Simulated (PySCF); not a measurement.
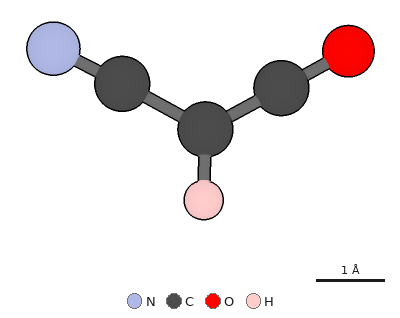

This is the input geometry for a relaxation of C3HNO. Style: ball-and-stick. Shown at a tilt.

The start comes from GFN2-xTB.

Method: PBE0-D3(BJ)/def2-SVP geometry optimisation, gas phase (PySCF 2.14.0, density-fitted response routines).

```xyz
6

N     2.2310   -0.6882    0.0758
C     1.1958   -0.2040    0.1491
C    -0.0570    0.4243    0.2500
C    -1.1633   -0.2095   -0.0221
O    -2.1388   -0.7769   -0.2627
H    -0.0646    1.4564    0.5613
```

### Where does the relaxation end?

Over 5 geometry steps the energy falls by 5.65 kJ/mol. Largest force component: 1.8 eV/Å at the start, 0.012 eV/Å at the end. The largest move after the best rigid fit is that of H6, 0.059 Å. By element the largest moves are H 0.059 Å, N 0.042 Å, C 0.027 Å, O 0.024 Å. Among the contacts that change: C3–C4 1.304 → 1.330 Å, C3–H6 1.078 → 1.095 Å, N1–C2 1.145 → 1.161 Å, C2–C3 1.405 → 1.415 Å. Among the angles between lasting bonds that change: C2–C3–H6 117.1° → 121.1°, C4–C3–H6 121.3° → 117.3°. The run took about 8 core-seconds on a shared host.

Final geometry:

```xyz
6

N     2.2630   -0.7152    0.0705
C     1.2231   -0.2060    0.1499
C    -0.0383    0.4281    0.2512
C    -1.1678   -0.2183   -0.0245
O    -2.1556   -0.7607   -0.2589
H    -0.1213    1.4740    0.5633
```

After the run, drawn alike:

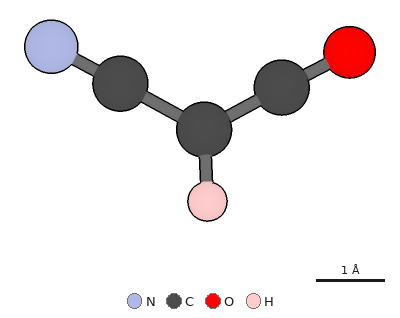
